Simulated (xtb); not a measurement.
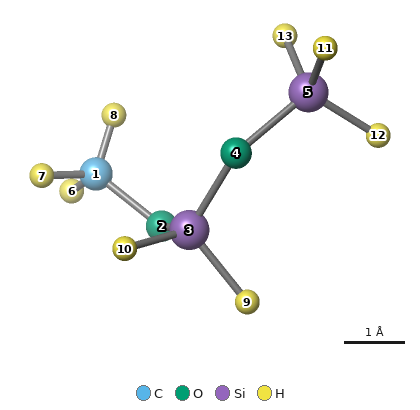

**Figure 1.** The input geometry (ball-and-stick view, seen at a tilt; atoms are numbered from 1 in the order of the input). Bond lengths as drawn: C–H 1.05 to 1.16 Å, C–O 1.45 Å, H–Si 1.43 to 1.57 Å and O–Si 1.62 to 1.68 Å.

Geometry relaxation, with input and output: CH$_{8}$O$_{2}$Si$_{2}$ (part 1 of 4)

System: CH$_{8}$O$_{2}$Si$_{2}$.
Method: GFN1-xTB (xtb 6.7.1 later snapshot).

**Input (struc.xyz)**
```
13

C     -1.19735    -0.60915     1.67918
O     -0.20302    -1.29759     0.88666
Si     1.16653    -0.40483     0.48511
O      0.96987     0.74850    -0.63948
Si     0.28914     0.98544    -2.11432
H     -1.90468    -1.40882     2.13893
H     -0.86611    -0.01323     2.57229
H     -1.85643    -0.04138     1.09660
H      2.04604    -1.55758    -0.09299
H      1.80892     0.16330     1.63470
H      0.80068     2.23944    -2.58266
H      0.58246    -0.12821    -3.03274
H     -1.28320     1.00574    -2.03546
```

Launch command:
```bash
xtb struc.xyz --gfn 1 -o sloppy --uhf 0 --parallel 1 > run.log
```

**Output**
```
* xtb version 6.7.1
   ID    Z sym.   atoms
    1    6 C      1
    2    8 O      2, 4
    3   14 Si     3, 5
    4    1 H      6-13

           -------------------------------------------------
          |                Calculation Setup                |
           -------------------------------------------------

          program call               : xtb struc.xyz --gfn 1 -o sloppy --uhf 0 --parallel 1
          coordinate file            : struc.xyz
          omp threads                :                     1

           -------------------------------------------------
          |                 G F N 1 - x T B                 |
           -------------------------------------------------

      * Hamiltonian:
        H0-scaling (s, p, d)           1.850000    2.250000    2.000000
        zeta-weighting                 0.000000
      * Dispersion:
        s8                             2.400000
        a1                             0.630000
        a2                             5.000000
        s9                             0.000000
      * Repulsion:
        kExp                           1.500000
        rExp                           1.000000
      * Coulomb:
        alpha                          2.000000
        third order                    atomic
        anisotropic                    false
      * Halogen bond correction:
        rad-scale                      1.300000
        damping                        0.440000

          ...................................................
          :                      SETUP                      :
          :.................................................:
          :  # basis functions                  48          :
          :  # atomic orbitals                  46          :
          :  # shells                           28          :
          :  # electrons                        32          :
          :  # halogen bonds                     0          :
          :  max. iterations                   250          :
          :  Hamiltonian                  GFN1-xTB          :
          :  restarted?                      false          :
          :  GBSA solvation                  false          :
          :  PC potential                    false          :
          :  electronic temp.          300.0000000     K    :
          :  accuracy                    1.0000000          :
          :  -> integral cutoff          0.2500000E+02      :
          :  -> integral neglect         0.1000000E-07      :
          :  -> SCF convergence          0.1000000E-05 Eh   :
          :  -> wf. convergence          0.2000000E-04 e    :
          :  Broyden damping             0.4000000          :
          :  net charge                          0          :
          :  unpaired electrons                  0          :
          ...................................................

 iter      E             dE          RMSdq      gap      omega  full diag
   1    -19.8325591 -0.198326E+02  0.690E+00    7.52       0.0  T
   2    -19.8787348 -0.461757E-01  0.393E+00    7.10       1.0  T
   3    -19.8793231 -0.588368E-03  0.827E-01    6.75       1.0  T
   4    -19.8806242 -0.130106E-02  0.188E-01    7.06       1.0  T
   5    -19.8812624 -0.638206E-03  0.520E-02    6.97       1.0  T
   6    -19.8812715 -0.906823E-05  0.245E-02    6.97       1.1  T
   7    -19.8812771 -0.567216E-05  0.452E-03    6.97       6.1  T
   8    -19.8812773 -0.195503E-06  0.162E-03    6.97      17.1  T
   9    -19.8812774 -0.198242E-07  0.465E-04    6.97      59.7  T
  10    -19.8812774 -0.169340E-08  0.139E-04    6.97     200.1  T
  11    -19.8812774 -0.194962E-09  0.470E-05    6.97     589.5  T

   *** convergence criteria satisfied after 11 iterations ***

         #    Occupation            Energy/Eh            Energy/eV
      -------------------------------------------------------------
         1        2.0000           -0.7658509             -20.8399
       ...           ...                  ...                  ...
        10        2.0000           -0.5446234             -14.8200
        11        2.0000           -0.5077505             -13.8166
        12        2.0000           -0.4765533             -12.9677
        13        2.0000           -0.4680339             -12.7359
        14        2.0000           -0.4524306             -12.3113
        15        2.0000           -0.4439321             -12.0800
        16        2.0000           -0.4370024             -11.8914 (HOMO)
        17                         -0.1808547              -4.9213 (LUMO)
        18                         -0.1670104              -4.5446
        19                         -0.1515627              -4.1242
        20                         -0.1443100              -3.9269
        21                         -0.1322121              -3.5977
       ...                                ...                  ...
        46                          1.6690326              45.4167
      -------------------------------------------------------------
                  HL-Gap            0.2561477 Eh            6.9701 eV
             Fermi-level           -0.3089286 Eh           -8.4064 eV

 SCC (total)                   0 d,  0 h,  0 min,  0.012 sec
 SCC setup                      ...        0 min,  0.000 sec (  0.737%)
 Dispersion                     ...        0 min,  0.000 sec (  0.339%)
 classical contributions        ...        0 min,  0.000 sec (  0.092%)
 integral evaluation            ...        0 min,  0.003 sec ( 23.995%)
 iterations                     ...        0 min,  0.004 sec ( 33.540%)
 molecular gradient             ...        0 min,  0.005 sec ( 39.725%)
 printout                       ...        0 min,  0.000 sec (  1.443%)

         :::::::::::::::::::::::::::::::::::::::::::::::::::::
         ::                     SUMMARY                     ::
         :::::::::::::::::::::::::::::::::::::::::::::::::::::
         :: total energy             -19.752762303211 Eh    ::
         :: gradient norm              0.131154526612 Eh/a0 ::
         :: HOMO-LUMO gap              6.970132862623 eV    ::
         ::.................................................::
         :: SCC energy               -19.881277365193 Eh    ::
         :: -> electrostatic           0.061388393496 Eh    ::
         :: repulsion energy           0.132880704636 Eh    ::
         :: dispersion energy         -0.004365642653 Eh    ::
         :: halogen bond corr.         0.000000000000 Eh    ::
         :: add. restraining           0.000000000000 Eh    ::
         :: total charge              -0.000000000000 e     ::
         :::::::::::::::::::::::::::::::::::::::::::::::::::::

      -----------------------------------------------------------
     |                   =====================                   |
     |                        A N C O P T                        |
     |                   =====================                   |
     |               Approximate Normal Coordinate               |
     |                Rational Function Optimizer                |
      -----------------------------------------------------------

          ...................................................
          :                      SETUP                      :
          :.................................................:
          :   optimization level            sloppy          :
          :   max. optcycles                   200          :
          :   ANC micro-cycles                  20          :
          :   degrees of freedom                33          :
          :.................................................:
          :   RF solver                   davidson          :
          :   write xtbopt.log                true          :
          :   linear?                        false          :
          :   energy convergence         0.1000000E-03 Eh   :
          :   grad. convergence          0.6000000E-02 Eh/α :
          :   maximum RF displ.          1.0000000          :
          :   Hlow (freq-cutoff)         0.1000000E-01      :
          :   Hmax (freq-cutoff)         5.0000000          :
          :   S6 in model hess.         20.0000000          :
          ...................................................

generating ANC from exact Hessian ...
Using Lindh-Hessian (1995)
 Shifting diagonal of input Hessian by    8.9295943277287650E-003
 Lowest  eigenvalues of input Hessian
    0.000000    0.000000    0.000000    0.000000    0.000000    0.000000
    0.010000    0.011001    0.013532    0.018262    0.021355    0.021874
    0.024840    0.027859    0.029158    0.035126    0.039874    0.049477
 Highest eigenvalues
    0.882698    0.970899    1.155009    1.252740    1.532731    2.101398

........................................................................
.............................. CYCLE    1 ..............................
........................................................................

 iter      E             dE          RMSdq      gap      omega  full diag
   1    -19.8812774 -0.198813E+02  0.215E-06    6.97       0.0  T
   2    -19.8812774 -0.110134E-12  0.660E-07    6.97   42003.3  T
   3    -19.8812774  0.888178E-13  0.418E-07    6.97   66389.8  T
     SCC iter.                  ...        0 min,  0.001 sec
     gradient                   ...        0 min,  0.005 sec
 * total energy  :   -19.7527623 Eh     change       -0.2799894E-10 Eh
   gradient norm :     0.1311545 Eh/α   predicted     0.0000000E+00 (-100.00%)
   displ. norm   :     0.3121770 α      lambda       -0.3062549E-01
   maximum displ.:     0.1254726 α      in ANC's #22, #18, #23, ...

........................................................................
.............................. CYCLE    2 ..............................
........................................................................

 iter      E             dE          RMSdq      gap      omega  full diag
   1    -19.9099969 -0.199100E+02  0.158E-01    7.04       0.0  T
   2    -19.9100953 -0.984150E-04  0.728E-02    7.07       1.0  T
   3    -19.9101037 -0.833981E-05  0.173E-02    7.08       1.6  T
   4    -19.9101049 -0.117274E-05  0.639E-03    7.08       4.3  T
   5    -19.9101049 -0.976648E-07  0.221E-03    7.08      12.5  T
   6    -19.9101050 -0.107347E-07  0.639E-04    7.08      43.4  T
   7    -19.9101050 -0.186393E-08  0.281E-04    7.08      98.7  T
   8    -19.9101050 -0.443070E-09  0.455E-05    7.08     609.9  T
   9    -19.9101050 -0.648726E-11  0.834E-06    7.08    3324.9  T
     SCC iter.                  ...        0 min,  0.003 sec
     gradient                   ...        0 min,  0.005 sec
 * total energy  :   -19.7747398 Eh     change       -0.2197748E-01 Eh
   gradient norm :     0.0600784 Eh/α   predicted    -0.1680504E-01 ( -23.54%)
   displ. norm   :     0.3325480 α      lambda       -0.1215430E-01
   maximum displ.:     0.1615253 α      in ANC's #6, #5, #23, ...

........................................................................
.............................. CYCLE    3 ..............................
........................................................................

 iter      E             dE          RMSdq      gap      omega  full diag
   1    -19.9287822 -0.199288E+02  0.107E-01    7.05       0.0  T
   2    -19.9288717 -0.894518E-04  0.495E-02    7.07       1.0  T
   3    -19.9288760 -0.436558E-05  0.189E-02    7.08       1.5  T
   4    -19.9288770 -0.993437E-06  0.592E-03    7.08       4.7  T
   5    -19.9288772 -0.227430E-06  0.191E-03    7.08      14.5  T
   6    -19.9288772 -0.119369E-07  0.643E-04    7.08      43.1  T
   7    -19.9288773 -0.158617E-08  0.228E-04    7.08     121.7  T
   8    -19.9288773 -0.511520E-10  0.420E-05    7.08     660.5  T
   9    -19.9288773 -0.399680E-11  0.536E-06    7.08    5173.4  T
     SCC iter.                  ...        0 min,  0.003 sec
     gradient                   ...        0 min,  0.005 sec
 * total energy  :   -19.7817466 Eh     change       -0.7006784E-02 Eh
   gradient norm :     0.0372639 Eh/α   predicted    -0.6749224E-02 (  -3.68%)
   displ. norm   :     0.3657420 α      lambda       -0.4705857E-02
   maximum displ.:     0.2367543 α      in ANC's #6, #5, #3, ...

........................................................................
.............................. CYCLE    4 ..............................
........................................................................

 iter      E             dE          RMSdq      gap      omega  full diag
   1    -19.9301052 -0.199301E+02  0.524E-02    7.04       0.0  T
   2    -19.9301547 -0.494653E-04  0.239E-02    7.06       1.2  T
   3    -19.9301586 -0.388881E-05  0.112E-02    7.07       2.5  T
   4    -19.9301589 -0.350615E-06  0.392E-03    7.07       7.1  T
   5    -19.9301590 -0.714749E-07  0.125E-03    7.07      22.2  T
   6    -19.9301590 -0.119674E-08  0.255E-04    7.07     108.6  T
   7    -19.9301590 -0.261622E-09  0.832E-05    7.07     333.2  T
   8    -19.9301590 -0.151843E-10  0.274E-05    7.07    1012.9  T
     SCC iter.                  ...        0 min,  0.003 sec
     gradient                   ...        0 min,  0.005 sec
 * total energy  :   -19.7857574 Eh     change       -0.4010865E-02 Eh
   gradient norm :     0.0317135 Eh/α   predicted    -0.2667677E-02 ( -33.49%)
   displ. norm   :     0.6698594 α      lambda       -0.7541148E-02
   maximum displ.:     0.4549396 α      in ANC's #6, #5, #7, ...

........................................................................
.............................. CYCLE    5 ..............................
........................................................................

 iter      E             dE          RMSdq      gap      omega  full diag
   1    -19.9311992 -0.199312E+02  0.107E-01    7.02       0.0  T
   2    -19.9313862 -0.187018E-03  0.471E-02    7.04       1.0  T
   3    -19.9314015 -0.152462E-04  0.227E-02    7.05       1.2  T
   4    -19.9314029 -0.141810E-05  0.693E-03    7.05       4.0  T
   5    -19.9314031 -0.191314E-06  0.204E-03    7.06      13.6  T
   6    -19.9314031 -0.586148E-08  0.449E-04    7.06      61.8  T
   7    -19.9314031 -0.616780E-09  0.151E-04    7.06     184.0  T
   8    -19.9314031 -0.617533E-10  0.555E-05    7.06     500.1  T
     SCC iter.                  ...        0 min,  0.003 sec
     gradient                   ...        0 min,  0.005 sec
 * total energy  :   -19.7914865 Eh     change       -0.5729042E-02 Eh
   gradient norm :     0.0281370 Eh/α   predicted    -0.5462487E-02 (  -4.65%)
   displ. norm   :     0.5554315 α      lambda       -0.4706994E-02
   maximum displ.:     0.3889937 α      in ANC's #6, #5, #2, ...

........................................................................
.............................. CYCLE    6 ..............................
........................................................................

 iter      E             dE          RMSdq      gap      omega  full diag
   1    -19.9334474 -0.199334E+02  0.762E-02    7.04       0.0  T
   2    -19.9335310 -0.836466E-04  0.338E-02    7.06       1.0  T
   3    -19.9335367 -0.568770E-05  0.167E-02    7.07       1.7  T
   4    -19.9335374 -0.717034E-06  0.520E-03    7.07       5.3  T
   5    -19.9335375 -0.114926E-06  0.142E-03    7.07      19.5  T
   6    -19.9335375 -0.239595E-08  0.322E-04    7.07      86.2  T
   7    -19.9335375 -0.101167E-09  0.761E-05    7.07     364.4  T
   8    -19.9335375 -0.268940E-11  0.124E-05    7.07    2243.3  T
     SCC iter.                  ...        0 min,  0.003 sec
     gradient                   ...        0 min,  0.005 sec
 * total energy  :   -19.7949527 Eh     change       -0.3466218E-02 Eh
   gradient norm :     0.0263663 Eh/α   predicted    -0.3079576E-02 ( -11.15%)
   displ. norm   :     0.4436904 α      lambda       -0.3249967E-02
   maximum displ.:     0.2307506 α      in ANC's #6, #2, #5, ...
```

Timing: the xtb run behind this (13 atoms in its input) took 0.2 s on one thread of Arm Neoverse V1. The host was shared with other jobs, which can slow a run.
